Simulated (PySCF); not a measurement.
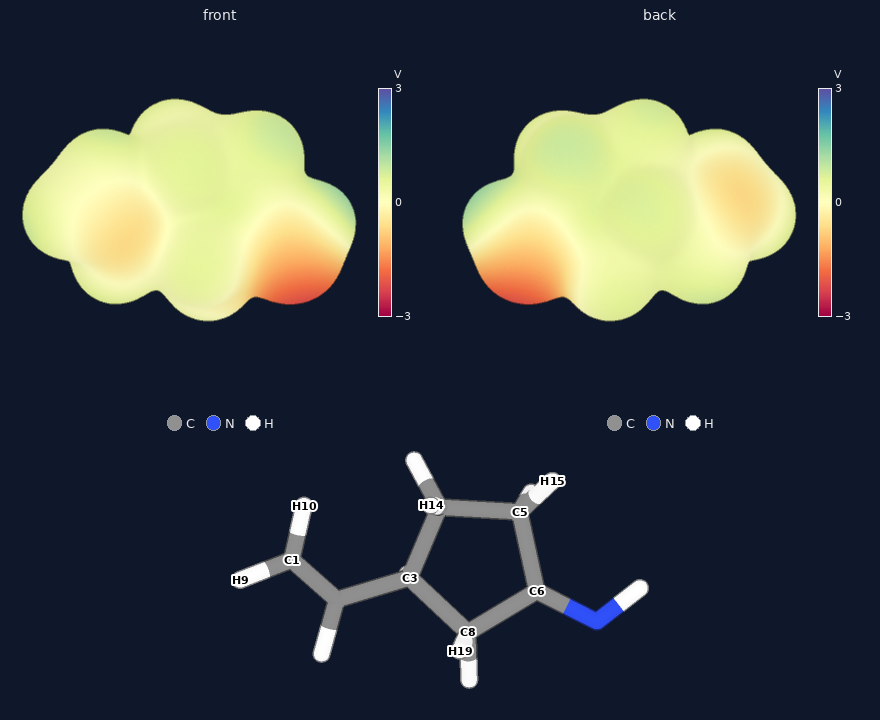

The picture shows: C7H11N (SMILES [H]/N=C1\CC[C@H](C=C)C1). The electrostatic potential painted on the density surface at 0.002 e/bohr³, seen from the front and from behind; red is negative and blue positive. The bare structure is drawn below in the same view.

Geometry: GFN2-xTB.

Theory: PBE0/pcSseg-1, SCF density, gas phase, non-relativistic in PySCF.

```xyz
19

C     2.7669   -0.4761    0.5693
C     1.8720   -0.6795   -0.3789
C     0.3842   -0.6293   -0.2232
C    -0.1436   -0.0758    1.1046
C    -1.6021    0.2607    0.8003
C    -1.6133    0.6383   -0.6650
N    -2.5362    1.1486   -1.3450
C    -0.2821    0.2853   -1.2631
H     3.8234   -0.5329    0.3680
H     2.4929   -0.2514    1.5858
H     2.1993   -0.9137   -1.3848
H    -0.0058   -1.6467   -0.3614
H    -0.0391   -0.7863    1.9235
H     0.3986    0.8362    1.3601
H    -2.0010    1.0596    1.4270
H    -2.2408   -0.6174    0.9339
H    -3.3910    1.3535   -0.8311
H    -0.3913   -0.1672   -2.2468
H     0.2992    1.2035   -1.3807
```

> Where is the surface potential most negative and most positive?

The most negative region (about −2.1 V) lies over N7, the most positive (about +1.2 V) over H17. N7 is a likely acceptor of a hydrogen bond.

> How polar is the molecule by this calculation?

Its dipole moment is 2.14 D.

The PBE0/pcSseg-1 NMR shielding run behind this (19 atoms in its input) took 71 s on one thread of Arm Neoverse N1, with a peak memory of 1 GiB. The host was shared with other jobs.
